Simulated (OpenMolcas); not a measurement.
**C2H8Si (dimethylsilane): a chain of runs**

Wanted: a series of 9 runs (UHF/def2-SVP, CASSCF(2,2)/def2-SVP, CASPT2(2,2)/def2-SVP, CASPT2[IPEA 0](2,2)/def2-SVP, SC-NEVPT2(2,2)/def2-SVP, PC-NEVPT2(2,2)/def2-SVP, MC-PDFT[tPBE](2,2)/def2-SVP, MC-PDFT[ftPBE](2,2)/def2-SVP, and more) of C2H8Si (dimethylsilane). 

Program for the calculation: OpenMolcas 26.06.

## (1) Starting point

C2H8Si: 11 atoms, total charge 0, spin state singlet. As SMILES, `C[SiH2]C`. The C1–H6 distance was set to 1.967 Å, away from the relaxed value. At this shape a bond of the SMILES string is far longer than usual.

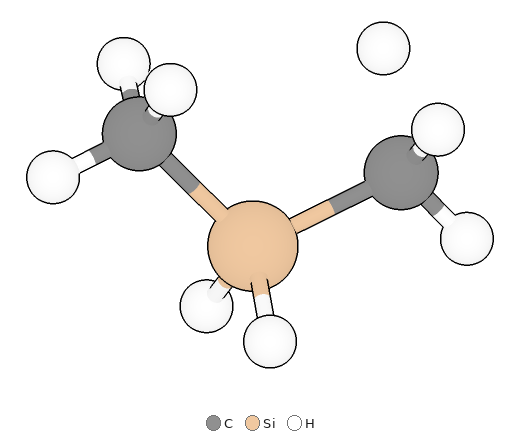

The structure, seen from a chosen angle (carbon grey, silicon light orange, hydrogen white).

## (2) A single-point energy at UHF/def2-SVP (run 1)

step1.inp

```
&GATEWAY
  BASLIB = $CurrDir
  COORD
  11
  bohr
  C     -1.75070842     0.80316951    -2.52442277
  Si    -0.35042136    -2.25894270    -1.44047586
  C      2.77858715    -1.76591316     0.13423292
  H     -3.57542797     0.50024641    -3.44075097
  H     -0.50632377     1.74311928    -3.87860051
  H     -2.27693101     3.10841050     0.34411913
  H     -0.03049073    -3.98048320    -3.64862084
  H     -2.11901604    -3.51768928     0.35646471
  H      4.12331626    -0.88246620    -1.16079640
  H      3.58361048    -3.56058606     0.76105507
  H      2.58621303    -0.54231549     1.78698738
  BASIS = def2-SVP
  GROUP = NoSym

&SEWARD

&SCF
  UHF
  SCRAMBLE = 0.25
  PRORBITALS = 0
```

The basis set def2-SVP is read from a file made from the Basis Set Exchange's data (not shown).

Command:

```sh
$ export MOLCAS_MEM=1860
$ pymolcas step1.inp > step1.log
```

Output (excerpt; [...] marks lines left out):

```text
--- Start Module: gateway ---
[...]
--- Stop Module: gateway /rc=_RC_ALL_IS_WELL_ ---
--- Start Module: seward ---
[...]
      Basis functions           86
--- Stop Module: seward /rc=_RC_ALL_IS_WELL_ ---
[...]
--- Start Module: scf ---
[...]
       Convergence after  32 Iterations
[...]
::    Total SCF energy                               -369.0697841635
[...]
      Total spin, S                                     0.4243351926
[...]
      Total electronic charge=   34.000000
      Total            charge=   -0.000000
[...]
      Dipole Moment (debye):
      Origin of the operator (angstrom)=    0.0382   -0.7222   -0.6869
                   X=  4.8860E-01               Y=  1.7744E-02               Z= -5.2844E-01           Total=  7.1992E-01
      Quadrupole Moment (debye*angstrom):
[...]
--- Stop Module: scf /rc=_RC_ALL_IS_WELL_ ---
[...]
```

Wall time 11 s (1 thread of Arm Neoverse V1, shared host); peak memory 0.47 GiB.

## (3) A single-point energy at CASSCF(2,2)/def2-SVP (run 2)

step2.inp

```
* C2H8Si CASSCF
>>> EXPORT MOLCAS_PRINT=2

&GATEWAY
  BasLib=$CurrDir
  Coord
  11
  bohr
  C     -1.75070842     0.80316951    -2.52442277
  Si    -0.35042136    -2.25894270    -1.44047586
  C      2.77858715    -1.76591316     0.13423292
  H     -3.57542797     0.50024641    -3.44075097
  H     -0.50632377     1.74311928    -3.87860051
  H     -2.27693101     3.10841050     0.34411913
  H     -0.03049073    -3.98048320    -3.64862084
  H     -2.11901604    -3.51768928     0.35646471
  H      4.12331626    -0.88246620    -1.16079640
  H      3.58361048    -3.56058606     0.76105507
  H      2.58621303    -0.54231549     1.78698738
  Basis=def2-SVP
  Group=NoSym

&SEWARD

&RASSCF
  FileOrb=$CurrDir/step1.UnaOrb
  Spin=1
  Nactel=2 0 0
  Inactive=16
  Ras2=2
  OrbListing=Few
  OrbAppear=Compact
```

The basis set def2-SVP is read from a file made from the Basis Set Exchange's data (not shown).

Command:

```sh
$ export MOLCAS_MEM=1860
$ pymolcas step2.inp > step2.log
```

Output (excerpt; [...] marks lines left out):

```text
--- Start Module: gateway ---
[...]
--- Stop Module: gateway /rc=_RC_ALL_IS_WELL_ ---
--- Start Module: seward ---
[...]
      Basis functions           86
--- Stop Module: seward /rc=_RC_ALL_IS_WELL_ ---
[...]
--- Start Module: rasscf ---
[...]
      Number of active orbitals                  2
[...]
      Spin quantum number                      0.0
[...]
      Active orbitals                            2
[...]
      Number of CSFs                             3
[...]
      Number of root(s) required                 1
[...]
      Convergence after 10 iterations
[...]
      printout of CI-coefficients larger than  0.05 for root  1
      energy=    -369.100889
      conf/sym  11     Coeff  Weight
             1  20   0.95172 0.90576
             3  02  -0.30698 0.09424
      Natural orbitals and occupation numbers for root  1
      sym 1:   1.811527   0.188473
      ************************************************************************************************************************
      *                                                    Final results                                                     *
[...]
::    RASSCF root number  1 Total energy:   -369.10088918
[...]
      Total electronic charge=   34.000000
      Total            charge=   -0.000000
[...]
      Dipole Moment (debye):
      Origin of the operator (angstrom)=    0.0382   -0.7222   -0.6869
                   X=  4.8612E-01               Y=  2.9513E-02               Z= -5.0203E-01           Total=  6.9944E-01
      Quadrupole Moment (debye*angstrom):
[...]
--- Stop Module: rasscf /rc=_RC_ALL_IS_WELL_ ---
[...]
```

Wall time 6.9 s (1 thread of Arm Neoverse V1, shared host); peak memory 0.47 GiB.

Runs 3 to 4 aren't shown in full; the table further down has their settings and results.

## (4) The energy at SC-NEVPT2(2,2)/def2-SVP (run 5)

step5.input

```
* C2H8Si NEVPT2
>>> EXPORT MOLCAS_PRINT=2
&gateway
baslib = $CurrDir
coord
11
bohr
C     -1.75070842     0.80316951    -2.52442277
Si    -0.35042136    -2.25894270    -1.44047586
C      2.77858715    -1.76591316     0.13423292
H     -3.57542797     0.50024641    -3.44075097
H     -0.50632377     1.74311928    -3.87860051
H     -2.27693101     3.10841050     0.34411913
H     -0.03049073    -3.98048320    -3.64862084
H     -2.11901604    -3.51768928     0.35646471
H      4.12331626    -0.88246620    -1.16079640
H      3.58361048    -3.56058606     0.76105507
H      2.58621303    -0.54231549     1.78698738
basis = def2-SVP
group = NoSym
&seward
&rasscf
fileorb = $CurrDir/step2.RasOrb
spin = 1
nactel = 2 0 0
inactive = 16
ras2 = 2
orblisting = Few
orbappear = Compact
&caspt2
sc-nevpt2
frozen = 7
```

The basis set def2-SVP is read from a file made from the Basis Set Exchange's data (not shown).

Command:

```sh
$ export MOLCAS_MEM=1860
$ pymolcas step5.input > step5.log
```

Output (excerpt; [...] marks lines left out):

```text
--- Start Module: gateway ---
[...]
--- Stop Module: gateway /rc=_RC_ALL_IS_WELL_ ---
[...]
      Basis functions           86
[...]
--- Start Module: rasscf ---
[...]
      Number of active orbitals                  2
[...]
      Spin quantum number                      0.0
[...]
      Active orbitals                            2
[...]
      Number of CSFs                             3
[...]
      Number of root(s) required                 1
[...]
      Convergence after  4 iterations
[...]
      printout of CI-coefficients larger than  0.05 for root  1
      energy=    -369.100889
      conf/sym  11     Coeff  Weight
             1  20   0.95172 0.90576
             3  02  -0.30698 0.09424
      Natural orbitals and occupation numbers for root  1
      sym 1:   1.811528   0.188472
      ************************************************************************************************************************
      *                                                    Final results                                                     *
[...]
::    RASSCF root number  1 Total energy:   -369.10088918
[...]
      Total electronic charge=   34.000000
      Total            charge=   -0.000000
[...]
      Dipole Moment (debye):
      Origin of the operator (angstrom)=    0.0382   -0.7222   -0.6869
                   X=  4.8611E-01               Y=  2.9543E-02               Z= -5.0200E-01           Total=  6.9941E-01
      Quadrupole Moment (debye*angstrom):
[...]
--- Stop Module: rasscf /rc=_RC_ALL_IS_WELL_ ---
[...]
--- Start Module: caspt2 ---
[...]
 ###    WARNING: User changed nr of frozen orbitals.                         ###
 ###############################################################################
[...]
      E2 (Variational):          -0.3738655608
[...]
      E2 (Variational):          -0.3738028270
      Total energy:            -369.4746920089
[...]
      Reference weight:           0.87914
[...]
::    SC-NEVPT2 Root  1     Total energy:   -369.47469201
[...]
--- Stop Module: caspt2 /rc=_RC_ALL_IS_WELL_ ---
[...]
```

Run time: 6.3 s. Hardware: 1 thread of Arm Neoverse V1, shared host; peak memory 0.47 GiB.

Runs 6 to 8 aren't shown in full; the table further down has their settings and results.

## (5) The energy at MRCI(2,2)/def2-SVP (run 9)

step9.input

```
&GATEWAY
 BasLib = $CurrDir
 Coord
 11
 bohr
 C     -1.75070842     0.80316951    -2.52442277
 Si    -0.35042136    -2.25894270    -1.44047586
 C      2.77858715    -1.76591316     0.13423292
 H     -3.57542797     0.50024641    -3.44075097
 H     -0.50632377     1.74311928    -3.87860051
 H     -2.27693101     3.10841050     0.34411913
 H     -0.03049073    -3.98048320    -3.64862084
 H     -2.11901604    -3.51768928     0.35646471
 H      4.12331626    -0.88246620    -1.16079640
 H      3.58361048    -3.56058606     0.76105507
 H      2.58621303    -0.54231549     1.78698738
 Basis = def2-SVP
 Group = NoSym

&SEWARD

&RASSCF
 FileOrb = $CurrDir/step2.RasOrb
 Spin = 1
 Nactel = 2 0 0
 Inactive = 16
 Ras2 = 2
 OrbListing = Few
 OrbAppear = Compact

&MOTRA
 LumOrb
 Frozen = 7

&GUGA
 Electrons = 20
 Spin = 1
 Inactive = 9
 Active = 2
 CIAll = 1

&MRCI
 SDCI
```

The basis set def2-SVP is read from a file made from the Basis Set Exchange's data (not shown).

Command:

```sh
$ export MOLCAS_MEM=1860
$ pymolcas step9.input > step9.log
```

Output (excerpt; [...] marks lines left out):

```text
--- Start Module: gateway ---
[...]
--- Stop Module: gateway /rc=_RC_ALL_IS_WELL_ ---
[...]
      Basis functions           86
[...]
      Number of active orbitals                  2
[...]
      Spin quantum number                      0.0
[...]
      Active orbitals                            2
[...]
      Number of CSFs                             3
[...]
      Number of root(s) required                 1
[...]
      Convergence after  4 iterations
[...]
      printout of CI-coefficients larger than  0.05 for root  1
      energy=    -369.100889
      conf/sym  11     Coeff  Weight
             1  20   0.95172 0.90576
             3  02  -0.30698 0.09424
      Natural orbitals and occupation numbers for root  1
      sym 1:   1.811528   0.188472
      ************************************************************************************************************************
      *                                                    Final results                                                     *
[...]
::    RASSCF root number  1 Total energy:   -369.10088918
[...]
      Dipole Moment (debye):
      Origin of the operator (angstrom)=    0.0382   -0.7222   -0.6869
                   X=  4.8611E-01               Y=  2.9543E-02               Z= -5.0200E-01           Total=  6.9941E-01
      Quadrupole Moment (debye*angstrom):
[...]
      *** WARNING: Default frozen orbitals is overwritten by user input.
      *** Default values:   4
[...]
--- Start Module: guga ---
[...]
--- Stop Module: guga /rc=_RC_ALL_IS_WELL_ ---
--- Start Module: mrci ---
[...]
       (But an ACPF correction will be computed)
       USE THE DEFAULT ACPF G-VALUE GFAC=  0.10000000000000001
[...]
                      CI ENERGY:  -369.47742240
[...]
                ACPF CORRECTION:    -0.04675890
[...]
      Total electronic charge=   34.000000
      Total            charge=    0.000000
[...]
     ACPF CORRECTION:     -0.04675890
[...]
  CI State   1     Total energy:   -369.47742240     QDav:     -0.05268123     QACPF:     -0.04675890
[...]
--- Stop Module: mrci /rc=_RC_ALL_IS_WELL_ ---
[...]
```

It took 26 s on 1 thread of Arm Neoverse V1, shared host; peak memory 0.47 GiB.

## (6) All runs side by side

```csv
run,level,scramble,active rule,energy (Eh),dipole moment (D) of the reference,wall time
1,UHF/def2-SVP,0.25,–,-369.069784,0.72,11 s
2,"CASSCF(2,2)/def2-SVP",–,uhf natural orbitals,-369.100889,0.70,6.9 s
3,"CASPT2(2,2)/def2-SVP",–,uhf natural orbitals,-369.476087,0.70,6.3 s
4,"CASPT2[IPEA 0](2,2)/def2-SVP",–,uhf natural orbitals,-369.477616,0.70,6.6 s
5,"SC-NEVPT2(2,2)/def2-SVP",–,uhf natural orbitals,-369.474692,0.70,6.3 s
6,"PC-NEVPT2(2,2)/def2-SVP",–,uhf natural orbitals,-369.474755,0.70,6 s
7,"MC-PDFT[tPBE](2,2)/def2-SVP",–,uhf natural orbitals,-369.959191,0.70,6.9 s
8,"MC-PDFT[ftPBE](2,2)/def2-SVP",–,uhf natural orbitals,-370.066904,0.70,7.2 s
9,"MRCI(2,2)/def2-SVP",–,uhf natural orbitals,-369.477422,0.70,26 s
```

## (7) Results

```
                                                 quantity          value
                  run 9, MRCI(2,2)/def2-SVP: total energy  -369.47742 Eh
run 9, MRCI(2,2)/def2-SVP: dipole moment (CASSCF density)         0.70 D
```

In words: Below the UHF energy at the same shape and in the same basis (def2-SVP): CASSCF(2,2) -31.1 mEh; CASPT2(2,2) -406.3 mEh; CASPT2[IPEA 0](2,2) -407.8 mEh; SC-NEVPT2(2,2) -404.9 mEh; PC-NEVPT2(2,2) -405.0 mEh; MRCI(2,2) -407.6 mEh. Active-space methods hold only the correlation inside their space unless a perturbation or CI step follows. Spin contamination of the reference: run 1 ⟨S²⟩ = 0.60. Where it is this large, the reference is a mixture of spin states, and values that rest on it are in doubt. All runs together took 83 s, the longest 26 s.
